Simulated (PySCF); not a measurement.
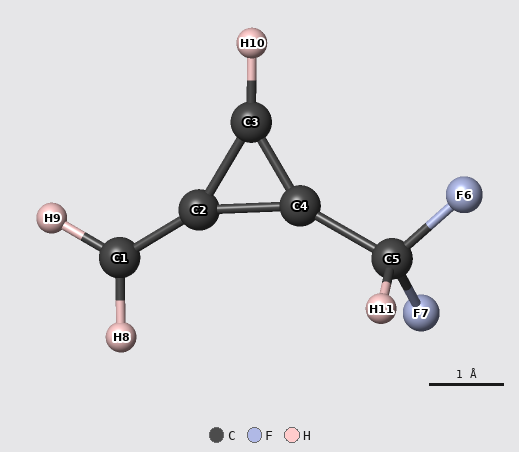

Figure 1. The input geometry of run A (ball-and-stick view, seen at a tilt; atoms are numbered from 1 in the order of the input). Bond lengths as drawn: C–C 1.32 to 1.48 Å, C–F 1.35 Å and C–H 1.09 to 1.11 Å.

**Two runs on C$_{5}$H$_{4}$F$_{2}$**

System: C$_{5}$H$_{4}$F$_{2}$.
Method of run A: GIAO PBE0/6-311+G(2d,p) NMR shielding, non-relativistic, gas phase (PySCF 2.14.0).

The geometry comes from this level: PBE0-D3(BJ)/def2-SVP. Text and figures count atoms from 1; the logs count them from 0 in places.

Input, run A:
```
{"job": {"kind": "nmr", "xc": "PBE0", "basis": "6-311+G(2d,p)", "pop": true}, "charge": 0, "multiplicity": 1}
C     -2.177718     0.068509     0.077730
C     -0.902628     0.408993    -0.086533
C      0.140725     1.344000    -0.422938
C      0.509821     0.128145    -0.064654
C      1.605277    -0.825110     0.224573
F      2.796769    -0.294074    -0.109288
F      1.428501    -1.957816    -0.484841
H     -2.449870    -0.937800     0.399823
H     -2.974950     0.788353    -0.114561
H      0.443163     2.342043    -0.733112
H      1.623881    -1.088358     1.298577
```

The first line tells a small driver script what to run in PySCF; the rest is the geometry in Å.

Launched with:
```bash
OMP_NUM_THREADS=1 python <driver script> task.json out
```

Hardware: 1 CPU thread, shared host.

Output (run A):
```
coarse grid: 10088 points
cycle   1  E = -392.0811369174  dE =  1.278e+00  |g| = 7.524e-01  |ddm| = 7.394e+00
cycle   2  E = -391.9525587839  dE =  1.286e-01  |g| = 1.149e+00  |ddm| = 3.410e+00
cycle   3  E = -392.1860166137  dE = -2.335e-01  |g| = 1.122e-01  |ddm| = 2.364e+00
cycle   4  E = -392.1881603680  dE = -2.144e-03  |g| = 6.324e-02  |ddm| = 4.604e-01
cycle   5  E = -392.1890713605  dE = -9.110e-04  |g| = 1.660e-02  |ddm| = 1.030e-01
cycle   6  E = -392.1891306993  dE = -5.934e-05  |g| = 3.266e-03  |ddm| = 7.734e-02
cycle   7  E = -392.1891328094  dE = -2.110e-06  |g| = 1.503e-03  |ddm| = 9.296e-03
final grid: 100736 points
cycle   8  E = -392.1957901846  dE = -4.438e-05  |g| = 6.041e-03  |ddm| = 1.679e-01
cycle   9  E = -392.1957856248  dE =  4.560e-06  |g| = 7.723e-03  |ddm| = 5.445e-02
cycle  10  E = -392.1957987219  dE = -1.310e-05  |g| = 1.229e-03  |ddm| = 3.109e-02
cycle  11  E = -392.1957990248  dE = -3.029e-07  |g| = 2.718e-04  |ddm| = 1.918e-03
cycle  12  E = -392.1957990397  dE = -1.497e-08  |g| = 1.292e-04  |ddm| = 5.466e-04
cycle  13  E = -392.1957990434  dE = -3.646e-09  |g| = 1.486e-05  |ddm| = 4.267e-04
cycle  14  E = -392.1957990434  dE = -2.979e-11  |g| = 7.626e-06  |ddm| = 8.476e-05
converged SCF energy = -392.1957990434

GIAO shielding tensors (ppm)
atom      isotropic    diamagn.    paramagn.     s11        s22        s33       span
  0 C      123.366     266.243    -142.877     55.396    134.662    180.041    124.645
  1 C       62.853     243.217    -180.364    -54.392     46.384    196.568    250.960
  2 C       50.463     277.614    -227.151    -50.692     15.439    186.643    237.335
  3 C       41.814     256.942    -215.128    -65.289     25.565    165.167    230.456
  4 C       75.397     235.563    -160.166     54.884     72.942     98.365     43.481
  5 F      317.375     435.392    -118.017    215.208    338.727    398.190    182.982
  6 F      309.524     450.868    -141.344    202.218    329.430    396.925    194.707
  7 H       27.734      36.031      -8.297     24.842     27.357     31.002      6.160
  8 H       27.746      32.722      -4.976     24.966     27.167     31.105      6.138
  9 H       23.433      32.176      -8.743     21.208     24.479     24.610      3.402
 10 H       24.884      27.965      -3.080     22.051     24.631     27.971      5.919
```

For run B the input was changed thus:
```diff
-"basis": "6-311+G(2d,p)"
+"basis": "6-31G*"
```

What does this change do to the results?

The total energy of run B is 81.6 kcal/mol higher, which measures the change of settings and not a stability. The HOMO goes from −6.39 to −6.03 eV. The LUMO goes from −1.23 to −0.70 eV. The dipole moment goes from 1.77 to 1.63 D. Of all shieldings, the largest change is that of F7, by +21.2 ppm. Diffuse functions give room to the loosely bound empty orbitals, which lowers the LUMO. The number of SCF iterations is the same. The basis functions go from 213 to 106.

Output (run B):
```
coarse grid: 10088 points
cycle   1  E = -391.9780084104  dE =  1.275e+00  |g| = 7.715e-01  |ddm| = 3.370e+00
cycle   2  E = -391.8533268368  dE =  1.247e-01  |g| = 1.137e+00  |ddm| = 1.510e+00
cycle   3  E = -392.0924904285  dE = -2.392e-01  |g| = 1.188e-01  |ddm| = 9.779e-01
cycle   4  E = -392.0954544222  dE = -2.964e-03  |g| = 5.513e-02  |ddm| = 1.701e-01
cycle   5  E = -392.0961616438  dE = -7.072e-04  |g| = 1.485e-02  |ddm| = 5.576e-02
cycle   6  E = -392.0962146707  dE = -5.303e-05  |g| = 3.142e-03  |ddm| = 1.816e-02
cycle   7  E = -392.0962167755  dE = -2.105e-06  |g| = 1.396e-03  |ddm| = 4.400e-03
final grid: 100736 points
cycle   8  E = -392.0656954609  dE = -2.272e-05  |g| = 7.719e-03  |ddm| = 2.112e-02
cycle   9  E = -392.0656873370  dE =  8.124e-06  |g| = 1.029e-02  |ddm| = 1.749e-02
cycle  10  E = -392.0657089403  dE = -2.160e-05  |g| = 1.181e-03  |ddm| = 1.015e-02
cycle  11  E = -392.0657092709  dE = -3.306e-07  |g| = 2.697e-04  |ddm| = 1.220e-03
cycle  12  E = -392.0657092884  dE = -1.749e-08  |g| = 9.688e-05  |ddm| = 3.736e-04
cycle  13  E = -392.0657092905  dE = -2.087e-09  |g| = 1.973e-05  |ddm| = 1.048e-04
cycle  14  E = -392.0657092905  dE = -6.867e-11  |g| = 1.112e-05  |ddm| = 2.739e-05
converged SCF energy = -392.0657092905

GIAO shielding tensors (ppm)
atom      isotropic    diamagn.    paramagn.     s11        s22        s33       span
  0 C      132.084     266.474    -134.390     69.849    139.787    186.617    116.768
  1 C       82.225     248.134    -165.909    -22.320     63.787    205.207    227.528
  2 C       67.728     265.385    -197.657    -26.287     35.762    193.710    219.997
  3 C       59.006     258.103    -199.096    -40.451     41.437    176.032    216.483
  4 C       86.807     243.059    -156.251     66.391     84.301    109.730     43.339
  5 F      337.929     468.742    -130.813    246.241    352.980    414.567    168.326
  6 F      330.694     469.757    -139.063    231.825    342.147    418.110    186.285
  7 H       28.240      33.033      -4.794     25.217     27.814     31.688      6.472
  8 H       28.266      30.333      -2.067     25.314     27.614     31.871      6.557
  9 H       24.249      28.852      -4.602     22.298     24.964     25.486      3.187
 10 H       25.378      27.513      -2.135     22.657     24.890     28.586      5.929
```

The two runs side by side:

```csv
quantity,run A,run B
outcome,converged,converged
total energy (hartree),−392.195799,−392.065709
HOMO (eV),−6.39,−6.03
LUMO (eV),−1.23,−0.70
dipole moment (D),1.77,1.63
shielding of C1 (ppm),123.4,132.1
shielding of C2 (ppm),62.9,82.2
shielding of C3 (ppm),50.5,67.7
shielding of C4 (ppm),41.8,59.0
shielding of C5 (ppm),75.4,86.8
shielding of F6 (ppm),317.4,337.9
shielding of F7 (ppm),309.5,330.7
SCF iterations,14,14
basis functions,213,106
wall time (shared host),38 s,15 s
```

Hardware used for the timed runs behind this: one thread of Arm Neoverse N1. The machines were shared with other jobs.
